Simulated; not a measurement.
# Simulated STM of Cr(100)-c(2x2)-Gd surface alloy

Wanted: filled- and empty-state images of Cr(100)-c(2x2)-Gd surface alloy.

Method: plane-wave DFT, PBE, built-in PAW, in the first sound run; inputs show where later runs differ.

## Step 1: Set-up

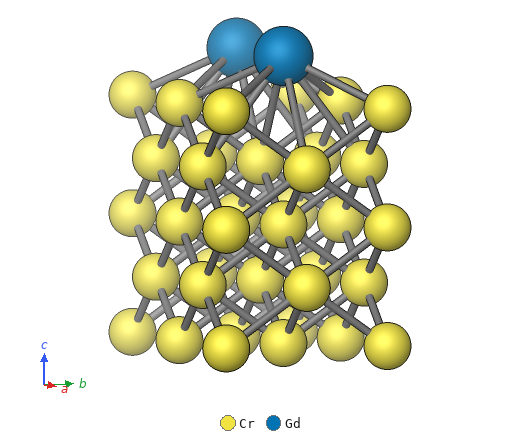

The cell as given, from the side, with the c axis up (chromium yellow, gadolinium blue). 2×1×1 cells are drawn. Some periodic images of atoms are drawn too.

The cell holds 10 atoms: 9 Cr and 1 Gd. Cell: a = 4.073 Å, b = 4.073 Å, c = 23.972 Å, α = 90.0°, β = 90.0°, γ = 90.0°. Vacuum lies along c.

## Step 2: Relaxing the slab

The structure is relaxed first, because levels and dipoles at a surface follow the positions of the outer atoms.

input.yaml reads:

```yaml
crystal:
  lattice:
    - [4.0729350596, 0.0, 0.0]
    - [0.0, 4.0729350596, 0.0]
    - [0.0, 0.0, 23.972]
  atoms:
    - { symbol: Cr, position: [0.0, 0.0, 0.3545803437], spin: 2.0 }
    - { symbol: Cr, position: [0.5, 0.5, 0.3545803437], spin: 2.0 }
    - { symbol: Cr, position: [0.0, 0.5, 0.4146504255], spin: -2.0 }
    - { symbol: Cr, position: [0.5, 0.0, 0.4146504255], spin: -2.0 }
    - { symbol: Cr, position: [0.0, 0.0, 0.4747205073], spin: 2.0 }
    - { symbol: Cr, position: [0.5, 0.5, 0.4747205073], spin: 2.0 }
    - { symbol: Cr, position: [0.0, 0.5, 0.534790589], spin: -2.0 }
    - { symbol: Cr, position: [0.5, 0.0, 0.534790589], spin: -2.0 }
    - { symbol: Cr, position: [0.0, 0.0, 0.5948606708], spin: 2.0 }
    - { symbol: Gd, position: [0.5, 0.5, 0.6454196563], spin: 7.0 }
magnetization:
  spin_polarized: true
kpoints:
  mp_grid: { grid: [7, 7, 1] }
hamiltonian:
  xc: pbe
scf:
  occupations: { method: fermi_dirac, width: 0.1 }
  convergence: { dr2_threshold: 1.0e-08 }
efield:
  axis: 3
  dipole_correction: true
  ramp_position: 0.97
  ramp_width: 0.06
relax:
  f_tol: 0.015
  max_steps: 90
  constraints: [{ sites: [0, 1, 2, 3] }]
output:
  write_potential: true
  write_density: true
  volumetric_format: npy
```

The run is started by

```console
$ dft run input.yaml --threads 4 --pin off --max-ram 6144MiB --backend cpu --events-out ev --progress --plain --runs-dir out
```

Numbers of over 12 decimals in the logs are rounded to 6 here.

The log of the run:

```text
Engine: dft, x86_64-unknown-linux-gnu
Pseudopotentials: kind: paw
Pseudopotential: Cr, paw, valence charge 14, recommended cutoff 420 eV (normal), Cr.paw
Pseudopotential: Gd, paw, valence charge 18, recommended cutoff 420 eV (normal), Gd.paw
Functional definition: PBE
  parameter kappa = 0.804
  parameter beta = 0.066725
  exchange = pbe_x(kappa = kappa, mu = beta*pi^2/3)
  correlation = pbe_c(beta = beta)
Crystal: 10 atoms, lattice volume = 397.667 Å³
Basis set: ecut = 420 eV, 7769 PW (Γ), exchange–correlation on 60×60×324 points (8 copies of the dense FFT grid, shifted against one another)
Bands: 102, of which v1, the nominal top of the filled ones, is band 72 counted from 1 (71 counted from 0)
Symmetry: 8 space group operations
k-points: 10 of 49
Non-local potential: Cr, projectors of the file, l = 0: 3, l = 1: 2, l = 2: 3, l = 3: 1
Non-local potential: Gd, projectors of the file, l = 0: 3, l = 1: 2, l = 2: 2, l = 3: 3
PAW form: soft (Blöchl's): semilocal exchange-correlation on the pseudo side does not see the compensation charge
PAW one-centre angular grid: Cr, 590 points (default); XC on 64 Gauss nodes
PAW one-centre angular grid: Gd, 590 points (default); XC on 64 Gauss nodes
Initial density: superposition of atomic densities (neutral atoms: chi_scale 0, normalization atom)
Starting moments: Σ|m| = 25 μB on 10 of 10 sites
Initial wavefunctions: pseudopotential atomic-orbital guess
Functional: x = pbe(κ = 0.804, μ = 0.219515), c = pbe(β = 0.066725)
SCF iter   1: F=—  HF=-39744.323389 eV  |F-HF|=—  |Δ(HF+E_count)|=         —  Δρ=5.69e-2 (↑5.27e-2 ↓5.69e-2)  dr2=6.59e1  dr2_m=8.80e-1  M=9.612 μB ∫|m|=21.164 μB  β_m=1.00  ethr=3.10e-3  p=0.000 e·Å  D=4.44e-9 V/Å  ΔV_dip=-0.00 eV  dr2_dipole=4.23e-2  V_vac-E_F(+/−)=6.28/6.28 eV  ⟨swp⟩=8.7  Hψ=9840  notcnv=0
Mixer restart at iter 1: flushing history
efield: sawtooth ramp at fractional position 0.9700 (set: `efield.ramp_position`, or a place that a band, a saddle search or an elastic batch's reference lends), width 0.0600; the density the first Hamiltonian is built on has a dipole p = 0.000 e·Å; the dipole correction subtracts the counter field D = 4.44e-9 V/Å, which shifts the + side's vacuum level by -0.00 eV against the − side's; the planar-averaged density in the ramp window peaks in size at 5.5e-6 e/Å³
preconditioner: auto → LDOS  [metal: Δε(μ)=0.028 eV  Ē_g=6.250 eV  σ=0.100 eV  W_gap=0.07  n_scr=88 (ndim 8)  ℏωp=15.6 eV  f_vac=0.558  D(μ)=8.50/eV (n_scr^D=50)]
spin=Collinear: LDOS preconditioning applied to the charge; magnetization (m = ρ↑ − ρ↓) channel mixes plain (no charge-response kernel on spin).
SCF iter   2: F=—  HF=-39727.902473 eV  |F-HF|=—  |Δ(HF+E_count)|=    1.64e1  Δρ=2.13e-2 (↑1.63e-2 ↓2.13e-2)  dr2=1.03e1  dr2_m=3.06e-1  M=9.934 μB ∫|m|=22.470 μB  β_m=0.35  ethr=3.10e-3  p=0.036 e·Å  D=1.64e-2 V/Å  ΔV_dip=-0.39 eV  dr2_dipole=8.87e-3  V_vac-E_F(+/−)=4.75/5.14 eV  ⟨swp⟩=3.0  Hψ=5256  notcnv=0  defer=23
density mixer auto → msr1: a metal under ldos (density of states about μ 2.64 of a free-electron gas's, 88 screened modes)
SCF iter   3: F=—  HF=-39726.370664 eV  |F-HF|=—  |Δ(HF+E_count)|=    1.53e0  Δρ=1.41e-2 (↑1.20e-2 ↓1.41e-2)  dr2=1.12e0  dr2_m=4.23e-1  M=10.178 μB ∫|m|=22.944 μB  β_m=0.58  ethr=3.10e-3  p=0.073 e·Å  D=3.33e-2 V/Å  ΔV_dip=-0.80 eV  dr2_dipole=3.50e-2  V_vac-E_F(+/−)=3.60/4.40 eV  ⟨swp⟩=3.2  Hψ=3523  notcnv=0
SCF iter   4: F=—  HF=-39726.563718 eV  |F-HF|=—  |Δ(HF+E_count)|=   1.93e-1  Δρ=5.63e-3 (↑5.34e-3 ↓5.63e-3)  dr2=1.44e-1  dr2_m=9.96e-2  M=10.559 μB ∫|m|=23.361 μB  β_m=0.79  ethr=7.80e-4  p=0.102 e·Å  D=4.63e-2 V/Å  ΔV_dip=-1.11 eV  dr2_dipole=4.84e-2  V_vac-E_F(+/−)=2.83/3.94 eV  ⟨swp⟩=4.0  Hψ=4041  notcnv=0
SCF iter   5: F=—  HF=-39727.065542 eV  |F-HF|=—  |Δ(HF+E_count)|=         —  Δρ=1.69e-2 (↑1.69e-2 ↓1.39e-2)  dr2=1.78e-1  dr2_m=8.40e-1  M=11.262 μB ∫|m|=25.832 μB  β_m=1.00  ethr=1.00e-4  p=0.090 e·Å  D=4.08e-2 V/Å  ΔV_dip=-0.98 eV  dr2_dipole=1.11e-2  V_vac-E_F(+/−)=2.75/3.73 eV  ⟨swp⟩=2.5  Hψ=4132  notcnv=0  κ⁻¹=7.0e-4(r=3)
SCF iter   6: F=—  HF=-39726.886839 eV  |F-HF|=—  |Δ(HF+E_count)|=   1.79e-1  Δρ=5.34e-3 (↑5.34e-3 ↓4.65e-3)  dr2=1.87e-1  dr2_m=4.45e-2  M=11.302 μB ∫|m|=26.243 μB  β_m=0.79  ethr=3.47e-5  p=0.078 e·Å  D=3.53e-2 V/Å  ΔV_dip=-0.85 eV  dr2_dipole=4.58e-3  V_vac-E_F(+/−)=2.91/3.75 eV  ⟨swp⟩=3.0  Hψ=4823  notcnv=0
SCF iter   7: F=—  HF=-39726.845769 eV  |F-HF|=—  |Δ(HF+E_count)|=   4.11e-2  Δρ=2.27e-3 (↑2.27e-3 ↓1.83e-3)  dr2=6.88e-2  dr2_m=9.84e-3  M=11.232 μB ∫|m|=25.832 μB  β_m=0.66  ethr=3.47e-5  p=0.087 e·Å  D=3.95e-2 V/Å  ΔV_dip=-0.95 eV  dr2_dipole=2.07e-2  V_vac-E_F(+/−)=2.86/3.81 eV  ⟨swp⟩=2.5  Hψ=4202  notcnv=0
SCF iter   8: F=—  HF=-39726.835649 eV  |F-HF|=—  |Δ(HF+E_count)|=   1.01e-2  Δρ=8.41e-4 (↑7.37e-4 ↓8.41e-4)  dr2=8.56e-3  dr2_m=1.57e-3  M=11.251 μB ∫|m|=25.845 μB  β_m=0.67  ethr=3.47e-5  p=0.084 e·Å  D=3.83e-2 V/Å  ΔV_dip=-0.92 eV  dr2_dipole=2.44e-3  V_vac-E_F(+/−)=2.85/3.76 eV  ⟨swp⟩=2.0  Hψ=3325  notcnv=0
SCF iter   9: F=—  HF=-39726.835074 eV  |F-HF|=—  |Δ(HF+E_count)|=   5.75e-4  Δρ=6.08e-4 (↑6.08e-4 ↓4.59e-4)  dr2=2.11e-3  dr2_m=6.76e-4  M=11.268 μB ∫|m|=25.890 μB  β_m=0.56  ethr=5.94e-6  p=0.083 e·Å  D=3.76e-2 V/Å  ΔV_dip=-0.90 eV  dr2_dipole=4.58e-4  V_vac-E_F(+/−)=2.83/3.73 eV  ⟨swp⟩=2.1  Hψ=2866  notcnv=0
SCF iter  10: F=—  HF=-39726.834673 eV  |F-HF|=—  |Δ(HF+E_count)|=   4.01e-4  Δρ=1.30e-4 (↑1.30e-4 ↓8.93e-5)  dr2=1.21e-4  dr2_m=2.70e-5  M=11.274 μB ∫|m|=25.917 μB  β_m=0.56  ethr=1.46e-6  p=0.081 e·Å  D=3.70e-2 V/Å  ΔV_dip=-0.89 eV  dr2_dipole=3.61e-5  V_vac-E_F(+/−)=2.83/3.72 eV  ⟨swp⟩=3.5  Hψ=4178  notcnv=0
SCF iter  11: F=—  HF=-39726.834698 eV  |F-HF|=—  |Δ(HF+E_count)|=   2.49e-5  Δρ=7.94e-5 (↑6.90e-5 ↓7.94e-5)  dr2=4.84e-5  dr2_m=1.69e-5  M=11.276 μB ∫|m|=25.925 μB  β_m=0.75  ethr=8.40e-8  p=0.080 e·Å  D=3.66e-2 V/Å  ΔV_dip=-0.88 eV  dr2_dipole=2.31e-5  V_vac-E_F(+/−)=2.84/3.72 eV  ⟨swp⟩=2.1  Hψ=2794  notcnv=0
SCF iter  12: F=—  HF=-39726.834739 eV  |F-HF|=—  |Δ(HF+E_count)|=   4.18e-5  Δρ=5.64e-5 (↑5.38e-5 ↓5.64e-5)  dr2=1.19e-5  dr2_m=8.71e-6  M=11.280 μB ∫|m|=25.936 μB  β_m=0.71  ethr=3.36e-8  p=0.079 e·Å  D=3.61e-2 V/Å  ΔV_dip=-0.87 eV  dr2_dipole=1.72e-8  V_vac-E_F(+/−)=2.84/3.71 eV  ⟨swp⟩=2.0  Hψ=3138  notcnv=0
[...]
SCF iter   4: F=—  HF=-39727.094272 eV  |F-HF|=—  |Δ(HF+E_count)|=   1.37e-5  Δρ=4.25e-5 (↑4.25e-5 ↓3.67e-5)  dr2=6.10e-6  dr2_m=3.98e-6  M=11.721 μB ∫|m|=24.363 μB  β_m=0.57  ethr=7.76e-8  p=0.074 e·Å  D=3.37e-2 V/Å  ΔV_dip=-0.81 eV  dr2_dipole=5.27e-9  V_vac-E_F(+/−)=2.89/3.70 eV  ⟨swp⟩=2.0  Hψ=2974  notcnv=0  defer=5
SCF iter   5: F=—  HF=-39727.094274 eV  |F-HF|=—  |Δ(HF+E_count)|=   2.81e-6  Δρ=1.79e-5 (↑1.79e-5 ↓1.60e-5)  dr2=3.65e-6  dr2_m=9.05e-7  M=11.722 μB ∫|m|=24.366 μB  β_m=0.64  ethr=4.24e-9  p=0.074 e·Å  D=3.37e-2 V/Å  ΔV_dip=-0.81 eV  dr2_dipole=9.28e-7  V_vac-E_F(+/−)=2.89/3.70 eV  ⟨swp⟩=2.5  Hψ=3502  notcnv=0  defer=5
SCF iter   6: F=—  HF=-39727.094275 eV  |F-HF|=—  |Δ(HF+E_count)|=   9.56e-7  Δρ=8.88e-6 (↑8.88e-6 ↓8.09e-6)  dr2=5.11e-7  dr2_m=1.56e-7  M=11.722 μB ∫|m|=24.366 μB  β_m=0.70  ethr=2.53e-9  p=0.074 e·Å  D=3.36e-2 V/Å  ΔV_dip=-0.81 eV  dr2_dipole=2.01e-8  V_vac-E_F(+/−)=2.89/3.70 eV  ⟨swp⟩=2.0  Hψ=2576  notcnv=0  defer=5
SCF iter   7: F=—  HF=-39727.094276 eV  |F-HF|=—  |Δ(HF+E_count)|=   3.21e-7  Δρ=8.09e-6 (↑7.29e-6 ↓8.09e-6)  dr2=1.93e-7  dr2_m=1.74e-7  M=11.722 μB ∫|m|=24.368 μB  β_m=0.72  ethr=3.55e-10  p=0.074 e·Å  D=3.36e-2 V/Å  ΔV_dip=-0.81 eV  dr2_dipole=8.76e-9  V_vac-E_F(+/−)=2.89/3.70 eV  ⟨swp⟩=2.9  Hψ=3720  notcnv=0  defer=5
SCF iter   8: F=—  HF=-39727.094276 eV  |F-HF|=—  |Δ(HF+E_count)|=   8.36e-8  Δρ=5.24e-6 (↑5.24e-6 ↓3.22e-6)  dr2=1.72e-7  dr2_m=5.53e-8  M=11.722 μB ∫|m|=24.368 μB  β_m=0.69  ethr=1.34e-10  p=0.074 e·Å  D=3.36e-2 V/Å  ΔV_dip=-0.81 eV  dr2_dipole=4.31e-8  V_vac-E_F(+/−)=2.89/3.70 eV  ⟨swp⟩=3.0  Hψ=3940  notcnv=0  defer=5
SCF iter   9: F=—  HF=-39727.094276 eV  |F-HF|=—  |Δ(HF+E_count)|=   6.02e-9  Δρ=1.91e-6 (↑1.91e-6 ↓1.40e-6)  dr2=2.88e-8  dr2_m=8.38e-9  M=11.722 μB ∫|m|=24.368 μB  β_m=0.71  ethr=1.19e-10  p=0.074 e·Å  D=3.36e-2 V/Å  ΔV_dip=-0.81 eV  dr2_dipole=8.00e-9  V_vac-E_F(+/−)=2.89/3.70 eV  ⟨swp⟩=2.2  Hψ=2938  notcnv=0  defer=5
SCF iter  10: F=—  HF=-39727.094276 eV  |F-HF|=—  |Δ(HF+E_count)|=   4.05e-9  Δρ=6.62e-7 (↑6.62e-7 ↓6.13e-7)  dr2=1.32e-9  dr2_m=1.22e-9  M=11.722 μB ∫|m|=24.369 μB  β_m=0.73  ethr=2.00e-11  p=0.074 e·Å  D=3.36e-2 V/Å  ΔV_dip=-0.81 eV  dr2_dipole=1.73e-10  V_vac-E_F(+/−)=2.89/3.70 eV  ⟨swp⟩=2.8  Hψ=3918  notcnv=0  defer=5
SCF iter  11: F=—  HF=-39727.094276 eV  |F-HF|=—  |Δ(HF+E_count)|=   2.31e-9  Δρ=2.46e-7 (↑2.29e-7 ↓2.46e-7)  dr2=5.45e-10  dr2_m=1.60e-10  M=11.722 μB ∫|m|=24.369 μB  β_m=0.81  ethr=1.00e-12  p=0.074 e·Å  D=3.36e-2 V/Å  ΔV_dip=-0.81 eV  dr2_dipole=1.03e-10  V_vac-E_F(+/−)=2.89/3.70 eV  ⟨swp⟩=3.1  Hψ=4269  notcnv=0  defer=5
SCF iter  12: F=-39727.094276 eV  HF=-39727.094276 eV  |F-HF|=2.91e-9  |Δ(HF+E_count)|=  8.59e-10  Δρ=4.31e-7 (↑4.31e-7 ↓2.81e-7)  dr2=2.73e-9  dr2_m=6.44e-11  M=11.723 μB ∫|m|=24.369 μB  ethr=1.00e-12  p=0.074 e·Å  D=3.36e-2 V/Å  ΔV_dip=-0.81 eV  dr2_dipole=1.68e-10  V_vac-E_F(+/−)=2.89/3.70 eV  ⟨swp⟩=5.5  Hψ=11325  notcnv=0
SCF 5 converged in 12 iterations: F = -39727.094276 eV  dr2 = 2.73e-9
relax step   5: F+E_penalty+E_count = -39727.09427568 eV  Δ(F+E_penalty+E_count) = -1.128e-4 eV  max|allowed force component| = 7.259e-3 eV/Å  Δτ_max = 0.0073 Å  (12 SCF iters, accepted)
NSCF: frozen V_eff on 10 k-points
the band table was solved once a step of the walk had ended and its energy, with any forces and stress, was formed, with the checks that follow a solve (8843 applications of the Hamiltonian). They found nothing against the state; the energy, forces and stress were not computed again (output.eigenvalues in the input reference)
WARN: The output density's exchange-correlation potential varies sharply where the density is thin. Do not read a vacuum level from v_tot or v_xc, or from such a field of the output density. On a cell that repeats whose density bears no net charge and no dipole along the vacuum's axis use v_es (v_loc + v_h of the components); under efield.dipole_correction with no amplitude use v_es + v_field, which holds any externa [...]
SCF converged after 12 iterations
Magnetization: 11.7225 μB (77.8613 up, 66.1387 down)
Absolute magnetization: 24.3687 μB (∫|ρ↑−ρ↓|, with the PAW one-centre terms)
Spin contamination: 3.5551 ħ² per cell (⟨S²⟩ above its minimum at these occupations)
Per-site moments (μB) at R_I (Å): [(2.619180, 1.028838), (2.586867, 1.028838), (-1.584085, 1.023131), (-1.584085, 1.023131), (1.288960, 1.023131), (1.163710, 1.014571), (-1.271861, 0.989986), (-1.271861, 0.989986), (1.576144, 0.989986), (7.047704, 1.259571)]
Free energy (F): -39727.094276 eV
Harris-Foulkes:  -39727.094276 eV  (|F-HF|=2.91e-9)
Internal energy: -39726.833082 eV  (E = F + TS)
E sigma→0 (E₀):  -39726.963679 eV
Entropy (-TS):   -0.261194 eV (-26.119 meV/atom)
Fermi energy:    4.040938 eV
Dipole field:    D = 0.033629 V/Å  (p = 0.073904 e·Å, saw-weighted, corrected)
Work function:   Φ+ = 2.8913 eV   Φ− = 3.6975 eV
Levels:          The Fermi level and band energies are counted from a zero that moves with the ramp; work functions are not
--- Per-component energies (eV) ---
  E_band       = -3374.241158
  E_kinetic    = 3483.672623
  E_local      = -221362.791956  (includes V_loc(G=0)·N_el)
  E_nonlocal   = 1017.324208
  E_hartree    = 108806.991491
  E_xc         = -1484.427464
  E_vxc        = -1848.288027  (∫ρ·V_xc dr)
  E_paw        = -17218.429016  (= ΣΔE_a)
  E_vpaw       = -2280.215881  (= ΣTr[D̂ρ^β])
  E_aug_tail   = 0.003348  (compensation charges beyond the density's cutoff)
  E_efield     = 0.001243  (sawtooth field / dipole correction)
  E_vefield    = 2.072545  (∫n·V_field dr)
  E_ewald      = 87030.822442
  E_smearing   = -0.261194  (= −TS)
  E_closure    = 0.000000  (closes the sum)
  Σ components = -39727.094276   (vs F -39727.094276, Δ=0.00e0)
--- Forces (eV/Å), atoms counted from 1 ---
  atom   1  Cr     0.00000000    -0.00000000     0.33668860
  atom   2  Cr     0.00000000     0.00000000     0.60555817
  atom   3  Cr    -0.00000000     0.00000000    -0.47083575
  atom   4  Cr    -0.00000000    -0.00000000    -0.47083575
  atom   5  Cr     0.00000000    -0.00000000     0.00368569
  atom   6  Cr     0.00000000     0.00000000     0.00725945
  atom   7  Cr    -0.00000000     0.00000000    -0.00645782
  atom   8  Cr     0.00000000     0.00000000    -0.00645782
  atom   9  Cr    -0.00000000    -0.00000000    -0.00062706
  atom  10  Gd     0.00000000    -0.00000000     0.00198226
  max |Σ_I F_I| component: 4.00e-5 eV/Å
--- Band table (eV; the first three rows and the last of 20) ---
  k-point 0 ↑: bands = [... 68 lower, 3.1254, 3.1472, 3.1472, 3.1623, 3.2865, 3.2865, 3.4986, 3.9587, ... 26 higher]
  k-point 1 ↑: bands = [... 68 lower, 2.9404, 3.0529, 3.1342, 3.1492, 3.2448, 3.3500, 3.6003, 3.7622, ... 26 higher]
  k-point 2 ↑: bands = [... 68 lower, 2.7850, 2.8350, 2.9156, 2.9530, 3.0185, 3.2634, 3.4617, 3.5758, ... 26 higher]
  k-point 9 ↓: bands = [... 68 lower, 4.6264, 4.6578, 4.6814, 4.7284, 4.7527, 4.7571, 4.8073, 4.8953, ... 26 higher]
--- Relaxed structure (5 steps of the walk, 5 accepted, 0 SCFs on fresh bases) ---
  F+E_penalty+E_count = -39727.09427568 eV   max|allowed force component| = 7.259e-3 eV/Å
  atoms:
    - { symbol: Cr, position: [0.0, 0.0, 0.354580] }
    - { symbol: Cr, position: [0.5, 0.5, 0.354580] }
    - { symbol: Cr, position: [0.0, 0.5, 0.414650] }
    - { symbol: Cr, position: [0.5, 0.0, 0.414650] }
    - { symbol: Cr, position: [-1.1495880224348235e-18, 0, 0.473715] }
    - { symbol: Cr, position: [0.5, 0.5, 0.477737] }
    - { symbol: Cr, position: [5.5045972082905375e-19, 0.5, 0.535272] }
    - { symbol: Cr, position: [0.5, 0, 0.535272] }
    - { symbol: Cr, position: [-7.5638683103407e-18, 0, 0.588246] }
    - { symbol: Gd, position: [0.5, 0.5, 0.630572] }
```

The job ended after 2.1 min (4 threads of Intel Xeon Platinum 8488C (Sapphire Rapids), shared host; peak memory 1.6 GiB).

Step by step:

```tsv
step	energy less that of the first step (eV)	largest force component (eV/Å)
1	0.0000	0.8630
2	-0.1932	0.5184
3	-0.2563	0.1574
4	-0.2594	0.0164
5	-0.2595	0.0073
```

The run keeps the 8 symmetry operations that it works with, so distortions that break them were not tested.

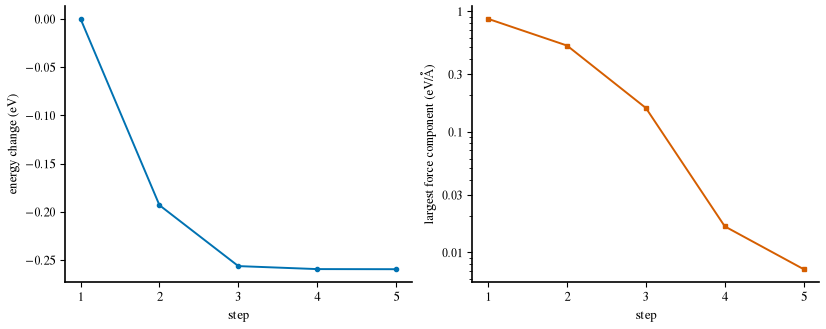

Energy and largest force along the relaxation.

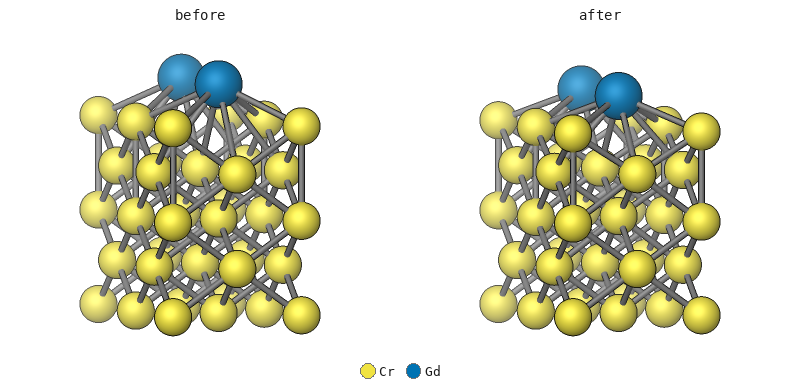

The structure before and after the relaxation, drawn at the same scale.

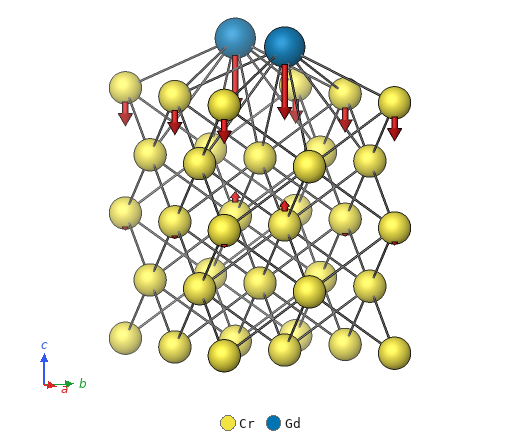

Displacements in the relaxation, exaggerated; the longest in the cell stands for 0.36 Å. 2×1×1 cells are drawn. Some periodic images of atoms are drawn too.

The atoms that moved most (Å):

```tsv
atom	dx	dy	dz	length
Gd10	0.000	0.000	-0.356	0.356
Cr9	0.000	0.000	-0.159	0.159
Cr6	0.000	0.000	0.072	0.072
Cr5	0.000	0.000	-0.024	0.024
Cr8	0.000	0.000	0.012	0.012
Cr7	0.000	0.000	0.012	0.012
```

This step gave:

```
energy at zero smearing        : -39726.9637 eV
total moment                   : 11.72 μB
work function, upper face      : 2.891 eV
work function, lower face      : 3.697 eV
dipole along the normal        : 0.07390 e·Å
step between the vacuum levels : -0.8061 eV
```

Site moment by atom:

```tsv
atom	site moment (μB)
Cr1	2.62
Cr2	2.59
Cr3	-1.58
Cr4	-1.58
Cr5	1.29
Cr6	1.16
Cr7	-1.27
Cr8	-1.27
Cr9	1.58
Gd10	7.05
```

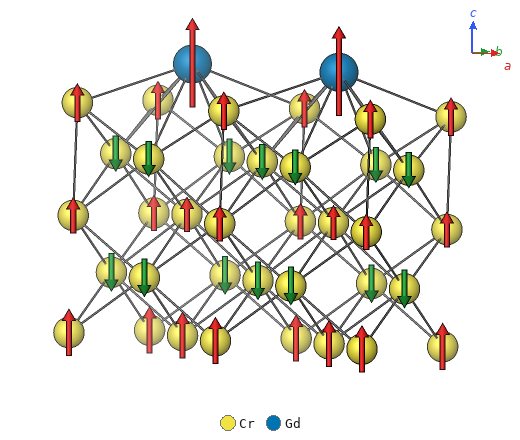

Site moment as arrows, the longest 7.05 μB. Up and down stand for the sign. Arrows give size and sign along the axis of quantisation, drawn up and down the page. Each arrow also spans its atom, so small moments look longer than they are. The two directions have two colours. 2×1×1 cells are drawn. Some periodic images of atoms are drawn too.

The relaxation took 5 steps and lowered the energy by 0.26 eV; the largest force on the free atoms ends at 0.0073 eV/Å.

The work function of the upper face is 2.89 eV.

(Part 1 of 3 ends here.)

[Logs are printed without paths, hosts, clocks, repeated set-up lines and the standing remarks that a program may print on its own settings, such as how far it seeks lower states.]

[Hosts, paths, dates, database ids (printed as entryN), source tags and the programs' standing remarks are cut or masked in the printed files.]
